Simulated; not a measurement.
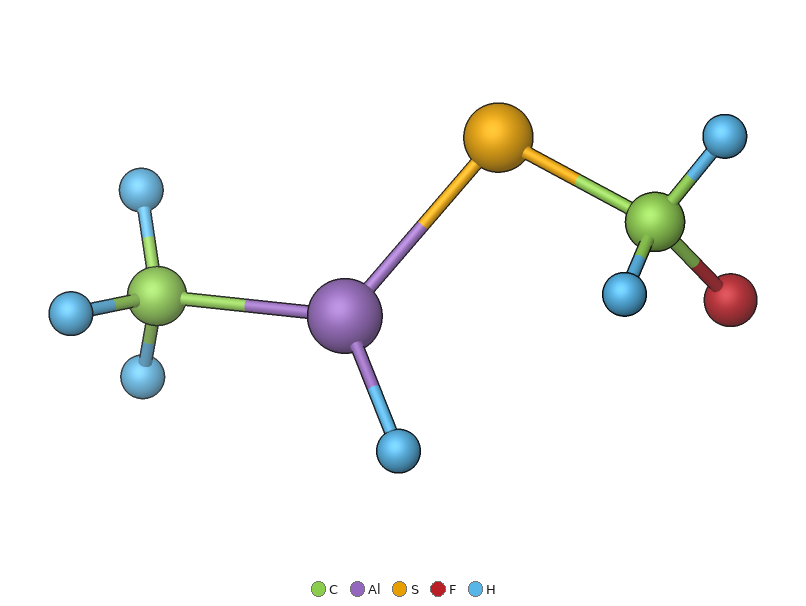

Rendered structure (ball-and-stick style).

Description:

It has 11 atoms: 2 carbon, 6 hydrogen, 1 aluminium, 1 fluorine and 1 sulfur (C2H6AlFS). As SMILES it reads `[CH3][AlH][S]CF`. Among its groups: C–F bond. This geometry has C1 symmetry. Coordination: 2 C tetrahedral; 1 Al trigonal planar; 1 S bent.

More results for the same structure follow; atom numbers are the same in all pictures, views and colours differ. The computed structure is the end point of a PBE0-D4/def2-TZVP optimisation. No frequency run is at hand to confirm it as a minimum.

### Electronic properties

No frequency run is at hand to confirm it as a minimum. Properties computed with RKS PBE0-D4/def2-TZVPP.

> Estimate the dispersion correction.

−17.9 kJ/mol.

> Give the HOMO energy (Kohn–Sham orbital) at this level.

−7.63 eV.

> What is the LUMO energy (Kohn–Sham orbital)?

−1.05 eV.

### Dipole moment

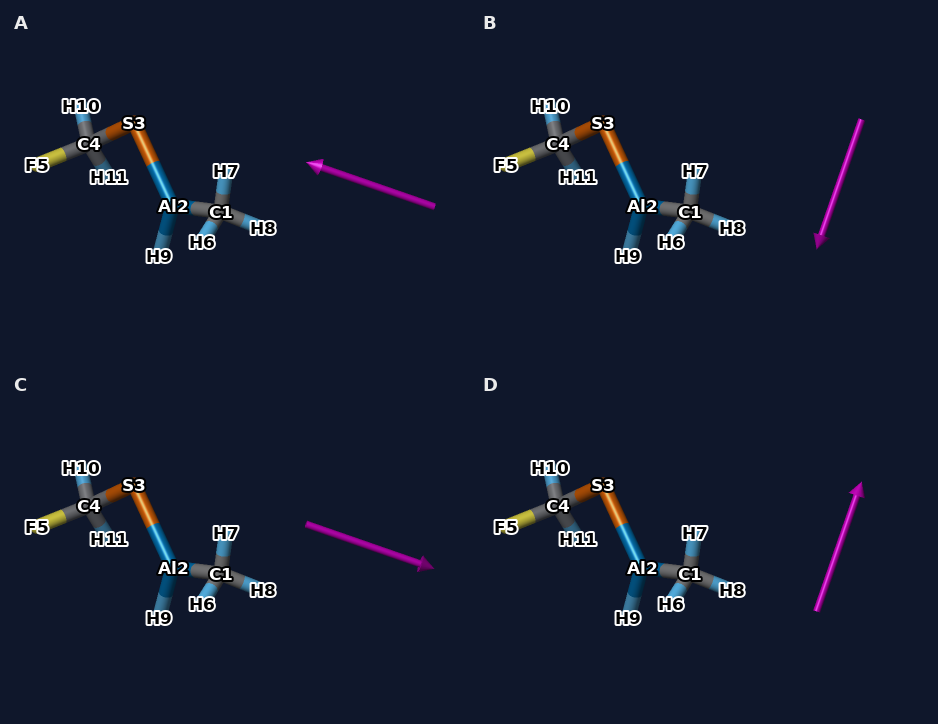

The same molecule four times, each with an arrow. No frequency run is at hand to confirm it as a minimum. Method: RKS r2SCAN-D4/def2-TZVPP.

> Which arrow points along the dipole moment, from the negative to the positive end?

C. The dipole moment is 1.68 D; it points from the side of F5 to the side of H8 (the outermost atoms at the two ends).

### Charges

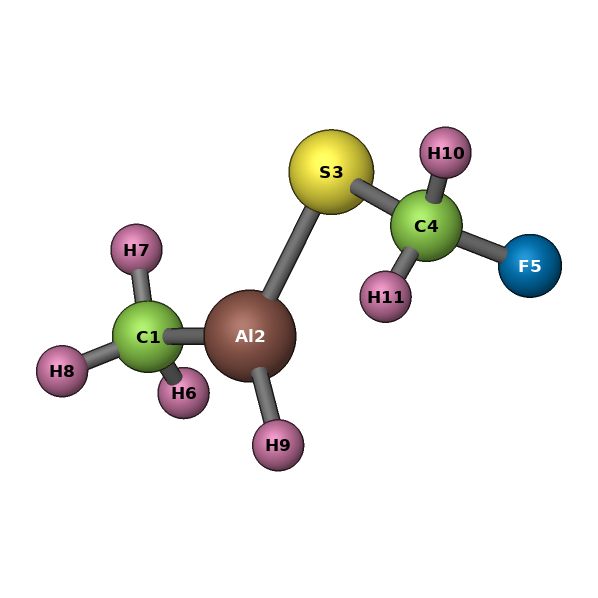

The questions are on Mulliken charges. No frequency run is at hand to confirm it as a minimum. Method: RKS PBE0-D4/def2-TZVP.

> Which atom carries the highest charge (most positive or least negative)?

Al2 (0.42 e).

> And the lowest?

C1 (−0.61 e).

Give the Mulliken charges atom by atom.

```
atom  value (e)
  C1      −0.61
 Al2       0.42
  S3      −0.23
  C4       0.02
  F5      −0.21
  H6       0.15
  H7       0.15
  H8       0.15
  H9      −0.10
 H10       0.13
 H11       0.13
```

Mulliken values depend strongly on the basis set and can even reverse the polarity of a bond.

Wall-clock times with 11 atoms in the input: PBE0-D4/def2-TZVPP single point, 3 s; r2SCAN-D4/def2-TZVPP single point, 4.7 s; PBE0-D4/def2-TZVP relaxation, 42 s. They ran on 4 threads of Arm Neoverse V1. Launch command: `dft run in.yaml --threads 4 --pin off --events-out ev --progress --plain --max-ram 10444MiB`. The times give a sense of scale, and aren't a controlled comparison. The hosts were shared, so the times are rough. The program was a development build.
